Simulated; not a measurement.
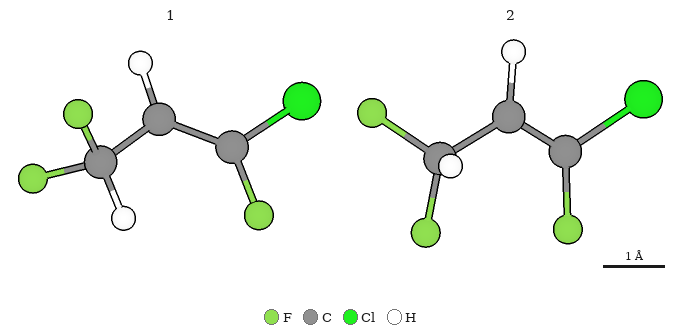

Two geometries of C₃H₂ClF₃, drawn at one scale. One is the start of a relaxation, the other its converged end. Style: ball-and-stick. Shown at a tilt.

Theory: RKS PBE0-D4/def2-TZVP. Settings: force threshold 0.005 eV/Å; at most 150 steps.

Which of the two is the end point?

Answer. Structure 1 is the relaxed one. The start comes from PBE-D4/def2-SVP. An F atom moves most after the best rigid fit: 1.32 Å. Largest moves by element: F 1.32 Å, H 1.19 Å, C 0.33 Å, Cl 0.04 Å. Near-neighbour distances that change, for instance: C–Cl 1.730 → 1.701 Å, C–H 1.118 → 1.092 Å, C–C 1.346 → 1.322 Å, C–C 1.502 → 1.484 Å. Among the angles between lasting bonds that change: C–C–C 126.0° → 122.6°, C–C–F 112.4° → 109.8°. Among other motions, groups turn about C–C by about 105°. After 26 accepted moves (31 points after the start) the energy has fallen by 0.163 eV. The largest force component goes from 0.79 to 0.00037 eV/Å. The line search rejected the trial steps at points 14, 20, 23, 27, 30 of the run, counted from 0. The forces were under the threshold at step 28 (counted from 0), but the run went on from there.

Cost: the PBE0-D4/def2-TZVP relaxation behind this (9 atoms in its input) took 1.8 min on 4 threads of Arm Neoverse V2. Launch command: `dft run in.yaml --threads 4 --pin off --events-out ev --progress --plain --max-ram 10444MiB`. The host was shared, so the time is rough. The program was a development build.
